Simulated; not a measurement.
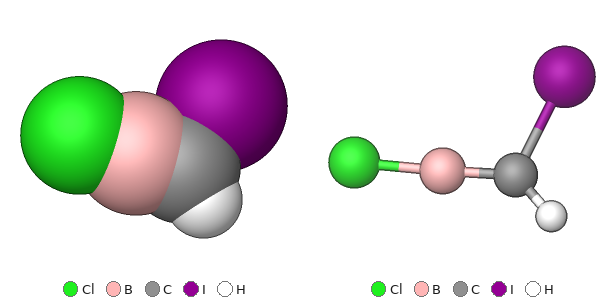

(Drawn from a calculation with the program.)

Two views of one molecule.

Question: Give the formula.

Answer: CHBClI, 5 atoms: 1 carbon, 1 hydrogen, 1 boron, 1 chlorine and 1 iodine.

Question: Which point group does it belong to?

Answer: Cs.

Question: Count the bonded pairs by element.

Answer: 1 B–Cl, 1 C–H, 1 C–B, 1 C–I. Sticks follow a distance rule.

Question: How many sets of symmetry-equivalent atoms are there?

Answer: 5: 1 Cl, 1 B, 1 C, 1 I, 1 H.

Run time: the PBE0-D4/def2-TZVP run behind this (5 atoms in its input) took 30 s of wall time on 2 threads of Arm Neoverse V1. The host was shared, and the program was a development build.
